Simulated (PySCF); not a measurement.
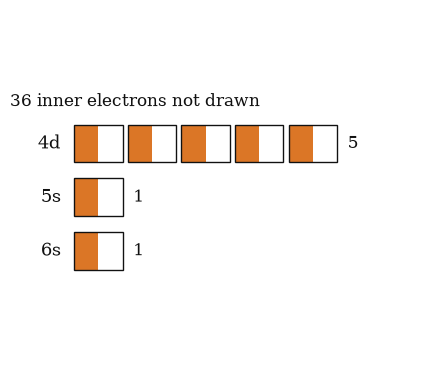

The outer shells of the nominal configuration: a box for each of the 2l + 1 orbitals, shaded by the share of the shell that is filled, with the electron count at the right.

Atomic calculation for Tc

System: Tc, configuration 1s2 2s2 2p6 3s2 3p6 3d10 4s2 4p6 4d5 5s1 6s1, multiplicity 8.
Method: unrestricted CCSD(T), ANO-RCC-VTZP, spin-free X2C-1e, Gaussian nucleus (PySCF).

### Input
```python
from pyscf import gto, scf, dft, mp, cc
import basis_set_exchange as bse
mol = gto.M(atom="Tc 0 0 0", charge=0, spin=7, symmetry="D2h",
            basis=gto.basis.parse(bse.get_basis("ANO-RCC-VTZP", elements=["Tc"], fmt="nwchem")),
            nucmod="G")
mf = scf.UHF(mol).sfx2c1e()
mf.irrep_nelec = {'Ag': (10, 6), 'B1g': (2, 1), 'B2g': (2, 1), 'B3g': (2, 1), 'B1u': (3, 3), 'B2u': (3, 3), 'B3u': (3, 3)}
mf.kernel()
mycc = cc.CCSD(mf, frozen=18).run()
mycc.ccsd_t()
```

The script is an equivalent of what the driver set up; the driver started from orbitals of its own, so the log can be shorter than this script's would be, and it computed the properties (radii, ⟨L²⟩, response) afterwards. It held the occupations shell by shell, which the script's counts by irreducible representation don't always enforce.

Hardware: 1 CPU thread, shared host.

### The program's output (extracts)
```
CC2 = 0
CCSD nocc = (np.int64(7), np.int64(0)), nmo = (50, 50)
frozen orbitals [[0, 1, 2, 3, 4, 5, 6, 7, 8, 9, 10, 11, 12, 13, 14, 15, 16, 17], [0, 1, 2, 3, 4, 5, 6, 7, 8, 9, 10, 11, 12, 13, 14, 15, 16, 17]]
max_cycle = 100
direct = 0
conv_tol = 1e-08
conv_tol_normt = 1e-06
diis_space = 8
diis_start_cycle = 0
Init t2, MP2 energy = -0.0884530524701534
Init E_corr(UCCSD) = -0.0884530524760622
cycle = 1  E_corr(UCCSD) = -0.0955685365607032  dE = -0.00711548408  norm(t1,t2) = 0.0259367
cycle = 2  E_corr(UCCSD) = -0.0965062542843539  dE = -0.000937717724  norm(t1,t2) = 0.00833938
cycle = 3  E_corr(UCCSD) = -0.0968581161858857  dE = -0.000351861902  norm(t1,t2) = 0.00328131
cycle = 4  E_corr(UCCSD) = -0.0968370676675707  dE = 2.10485183e-05  norm(t1,t2) = 0.000232311
cycle = 5  E_corr(UCCSD) = -0.0968380466318373  dE = -9.78964267e-07  norm(t1,t2) = 3.704e-05
cycle = 6  E_corr(UCCSD) = -0.0968380943872232  dE = -4.77553859e-08  norm(t1,t2) = 1.0853e-05
cycle = 7  E_corr(UCCSD) = -0.0968381126730237  dE = -1.82858005e-08  norm(t1,t2) = 3.85348e-05
cycle = 8  E_corr(UCCSD) = -0.0968380858819031  dE = 2.67911205e-08  norm(t1,t2) = 2.19149e-06
cycle = 9  E_corr(UCCSD) = -0.0968380874421697  dE = -1.56026657e-09  norm(t1,t2) = 2.60445e-07
UCCSD converged
E(UCCSD) = -4282.863259696703  E_corr = -0.09683808744216969
UCCSD(T) correction = -0.00196413675826517
```

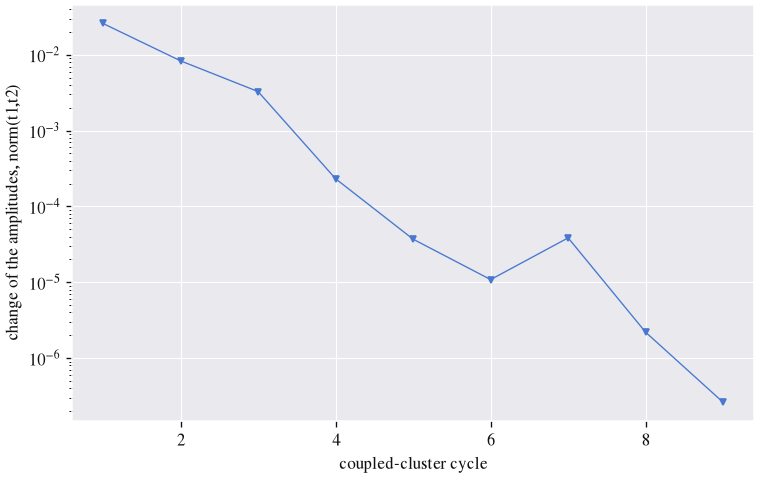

Convergence: change of the amplitudes, norm(t1,t2) against the coupled-cluster cycle. The residual comes down, with one marked jump up, by a factor of about 4, at step 7. It goes from 0.026 to 2.6×10⁻⁷ in 9 steps.

### Summary

| quantity | value |
| --- | --- |
| outcome | converged |
| total energy | −4282.8652 hartree |
| CCSD correlation | −0.096838 hartree |
| (T) correction | −0.001964 hartree |
| CCSD energy | −4282.8633 hartree |
| T1 diagnostic | 0.003 |
| CPU time | 2.1 s (integrals apart) |

### Remarks

This is not the ground configuration of the species.
